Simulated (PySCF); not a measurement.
```xyz
13

C     2.9829    0.4306    0.2806
N     1.6244    0.5320   -0.1174
C     0.7700   -0.2943    0.2983
C    -0.5849   -0.2051   -0.0894
C    -1.7492   -0.1722   -0.3925
C    -3.1546   -0.1251   -0.7621
F    -3.7363    1.0261   -0.3923
F    -3.8600   -1.1146   -0.1882
F    -3.3338   -0.2434   -2.0867
H     3.1919   -0.4080    0.9593
H     3.2613    1.3713    0.7586
H     3.5901    0.3352   -0.6213
H     0.9939   -1.1319    0.9776
```

Geometry: GFN2-xTB.

All numbers below come from PySCF 2.14.0, PBE0/def2-SVPD, SCF density, gas phase.

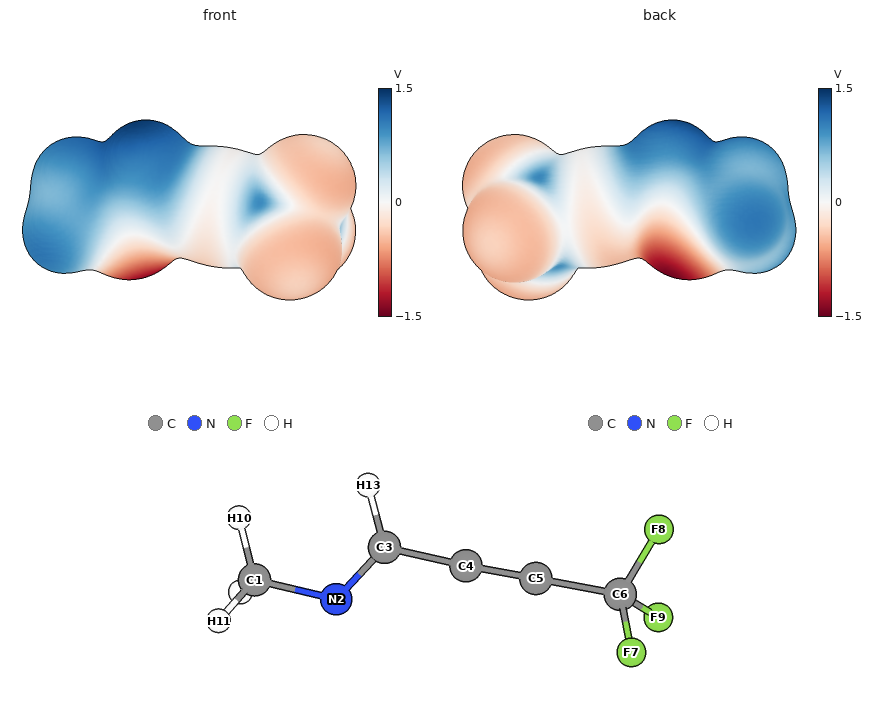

C₅H₄F₃N. The molecular electrostatic potential painted on the density surface at 0.002 e/bohr³, seen from the front and from behind; the colour scale runs from red (negative) to blue (positive). The bare structure is drawn below in the same view.

Describe the electrostatic potential map.

The most negative region (about −1.4 V) lies over N2, the most positive (about +1.4 V) over H13. N2 is a likely acceptor of a hydrogen bond.

The TDDFT PBE0/def2-SVPD run behind this (13 atoms in its input) took 67 s of wall time on one thread of Arm Neoverse N1, with a peak memory of 0.89 GiB. The host was shared with other jobs.
